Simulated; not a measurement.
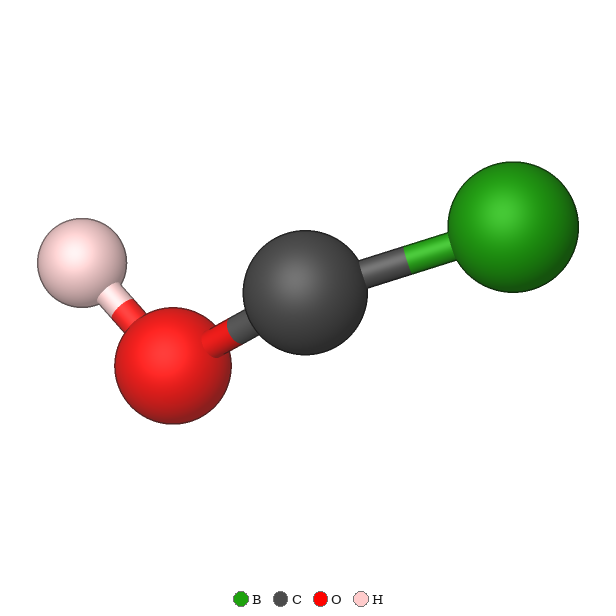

The picture shows a molecular structure as a ball-and-stick model.

> Count the atoms of each element.

CHBO, 4 atoms: 1 carbon, 1 hydrogen, 1 boron and 1 oxygen.

> Which point group does it belong to?

C1.

> Count the bonded pairs by element.

1 C–B, 1 C–O, 1 O–H. Sticks follow a distance rule.

> How many sets of symmetry-equivalent atoms are there?

4: 1 B, 1 C, 1 O, 1 H.

The parts below concern this one geometry. Atoms keep their numbers from picture to picture. Computed geometry: PBE0-D4/def2-TZVP optimisation. No frequency run is at hand to confirm it as a minimum.

## Electronic properties

No frequency run is at hand to confirm it as a minimum. Method: RKS PBE0-D4/def2-TZVPP.

What does the calculation give?

- HOMO energy (Kohn–Sham orbital): −6.57 eV
- LUMO energy (Kohn–Sham orbital): −4.04 eV
- HOMO–LUMO gap: 2.52 eV

## Charges

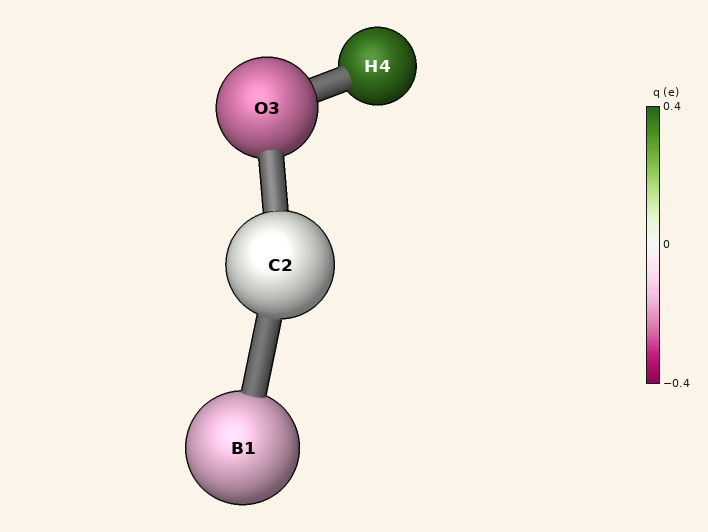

Atoms are coloured by their Mulliken charges. No frequency run is at hand to confirm it as a minimum. Level of theory: RKS PBE0-D4/def2-TZVP.

List the Mulliken charges.

```
atom  value (e)
  B1      −0.14
  C2       0.01
  O3      −0.23
  H4       0.37
```

## Dipole moment

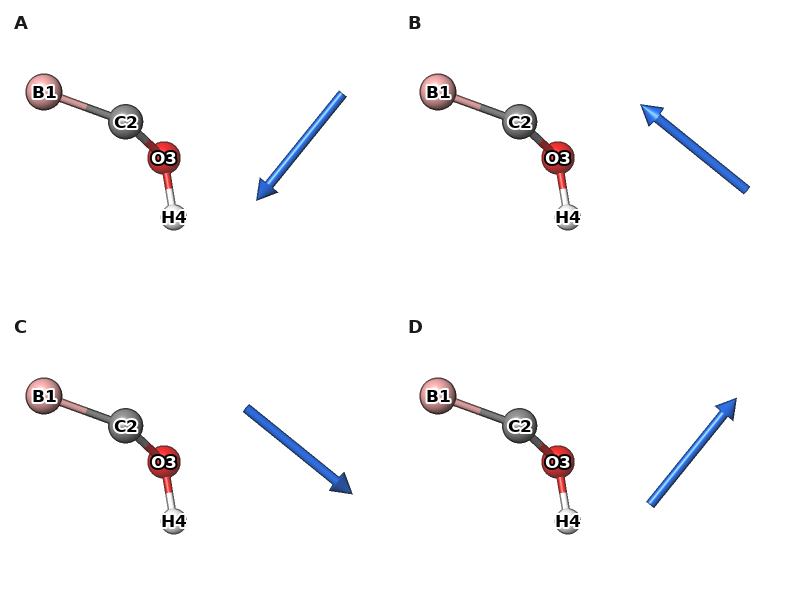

The same molecule four times, each with an arrow. No frequency run is at hand to confirm it as a minimum. Method: RKS PBE0-D4/def2-TZVP.

> Which arrow points along the dipole moment, from the negative to the positive end?

C. The dipole moment is 3.50 D; it points from the side of B1 to the side of H4 (the outermost atoms at the two ends).

Mulliken values depend strongly on the basis set and can even reverse the polarity of a bond.

Wall times with 4 atoms in the input: PBE0-D4/def2-TZVPP, 0.85 s; PBE0-D4/def2-TZVP, 7.5 s. They ran on 2 threads of Arm Neoverse V2. Launch command: `dft run in.yaml --threads 2 --pin off --events-out ev --progress --plain --max-ram 4352MiB`. Each time covers all that its run computed. The hosts were shared, and the program was a development build.
